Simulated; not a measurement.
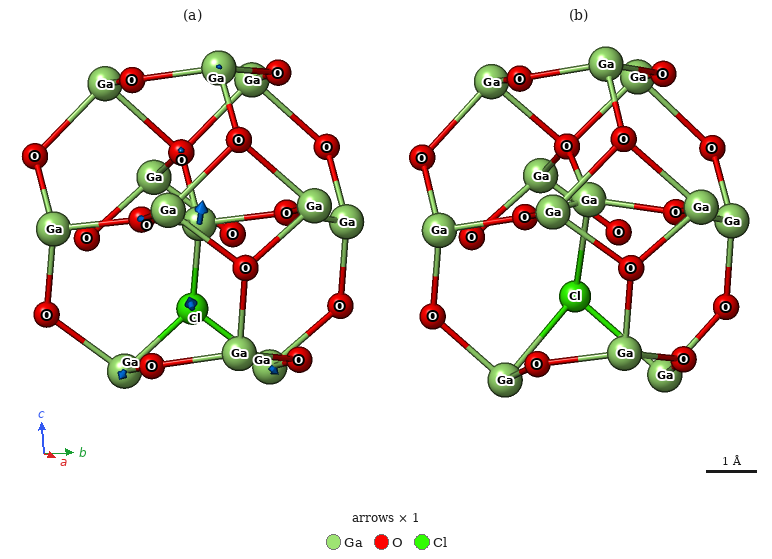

The structure of a defect cell of composition Ga₆₄O₉₅Cl before (left) and after (right) a relaxation, at one scale. The blue arrows give the displacements, at their true length.

A ball-and-stick model of the atoms within 4.2 Å of the atom that moves most (axes of the cell of the calculation (origin shifted)), seen slightly off an axis.

Computed with DFT, PBEsol, PAW, plane waves. Settings: plane-wave cutoff 420 eV; k-point mesh 1 × 1 × 1; mesh shifted by (0.25, 0.25, 0.25); collinear spin; atoms relaxed in a fixed cell; force threshold 0.03 eV/Å; at most 80 steps.

What changed between the two?

Answer. Over 4 geometry steps the energy falls by 6.049 eV per cell of the calculation. The largest force component goes from 11 to 0.011 eV/Å. The atom that moves furthest is a Ga atom (0.55 Å along [2 0 3]). By element the largest moves are Ga 0.55 Å, Cl 0.35 Å, O 0.12 Å. The cell doesn't change. Near-neighbour distances that change, for instance: Cl–Ga 1.946 → 2.392 Å, Cl–Ga 1.844 → 2.290 Å, Ga–O 1.987 → 1.917 Å, Ga–O 2.100 → 2.036 Å. Bond angles that change, for instance: O–Ga–Cl 119.0° → 93.9°, Ga–Cl–Ga 101.9° → 88.4°, Ga–O–Ga 114.8° → 127.6°. The program noted that the starting moments weren't kept. Cost: 31 s on 1 × NVIDIA GB300 Max-Q with 8 threads of Arm Neoverse-V2, peak memory 2.8 GiB.
